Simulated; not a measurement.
# Bands of blue phosphorene 4 layers along high-symmetry lines in an electric field

Blue phosphorene 4 layers, with a = 3.248 Å in the plane. A PBE calculation by the program (a plane-wave cutoff of 420 eV and 18 × 18 × 1 k-points). The field stands at right angles to the layer. Each panel has its zero at its own valence-band top.

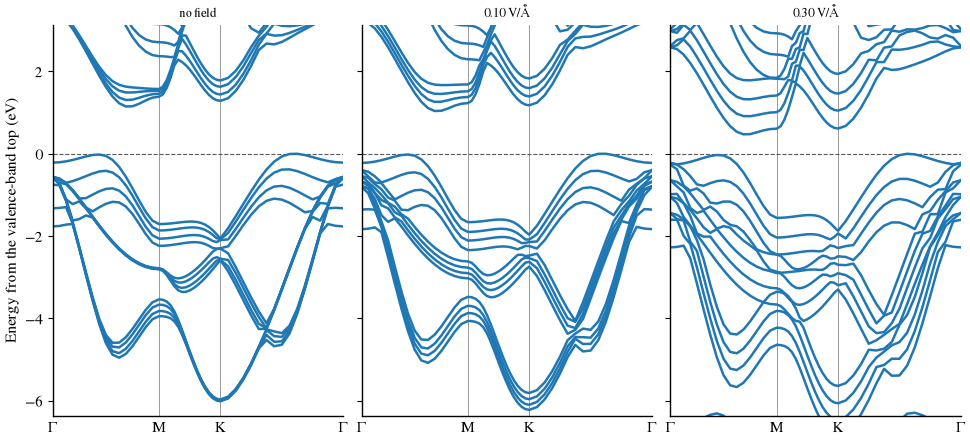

| field | gap on the path (eV) | smallest vertical gap (eV) | valence top | conduction bottom |
| --- | --- | --- | --- | --- |
| no field | 1.15 | 1.54 | between Γ and K (about 37 % of the way from Γ) | between M and Γ (about 31 % of the way from M) |
| 0.10 V/Å | 1.04 | 1.40 | between Γ and K (about 37 % of the way from Γ) | between M and Γ (about 31 % of the way from M) |
| 0.30 V/Å | 0.47 | 0.78 | between Γ and K (about 44 % of the way from Γ) | between M and Γ (about 31 % of the way from M) |

The gap on this path is largest with no field, 1.15 eV, and smallest with 0.30 V/Å, 0.47 eV. Gaps from PBE tend to fall short of measured ones, often by a third or more.

Run times and hardware (PBE-D3(BJ), P, 8 atoms, k-mesh 18×18×1, cutoff 420 eV), all on 2 threads of Arm Neoverse N1, shared host:

| run | runs | wall time |
| --- | --- | --- |
| SCF, bands and DOS | 1 | 57 s |
| SCF and bands | 2 | 56 to 57 s each |
